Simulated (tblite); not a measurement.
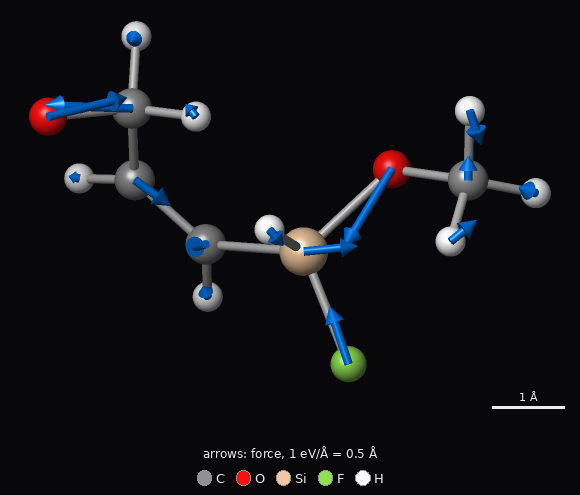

Starting geometry of C4H8FO2Si (multiplicity 2) with the computed forces as blue arrows. Style: ball-and-stick. Shown at a tilt.

These are results of GFN2-xTB geometry optimisation, gas phase in tblite 0.8.0, not measurements. 

### What follows when this structure is relaxed?

It isn't relaxed: the largest force vector, on an O atom, is 2.75 eV/Å. The final displacements have little in common with the starting forces (cosine between the two patterns 0.29). The largest move after the best rigid fit is that of an O atom, 1.74 Å. By element the largest moves are O 1.74 Å, H 1.42 Å, F 0.84 Å, C 0.46 Å, Si 0.44 Å. Some distances before and after: O–Si 1.725 → 1.614 Å, C–O 1.395 → 1.305 Å, F–Si 1.685 → 1.614 Å, C–H 1.126 → 1.091 Å. Bond angles that change, for instance: C–O–Si 107.3° → 131.4°, H–C–H 107.7° → 98.3°, C–C–O 112.1° → 118.8°. Among other motions, groups turn about C–C by about 60°, C–Si by about 50°, C–O by about 20°. After 150 geometry steps the energy has fallen by 91.5 kJ/mol. Cost: 0.94 s on 1 thread of Arm Neoverse V2 (shared host).
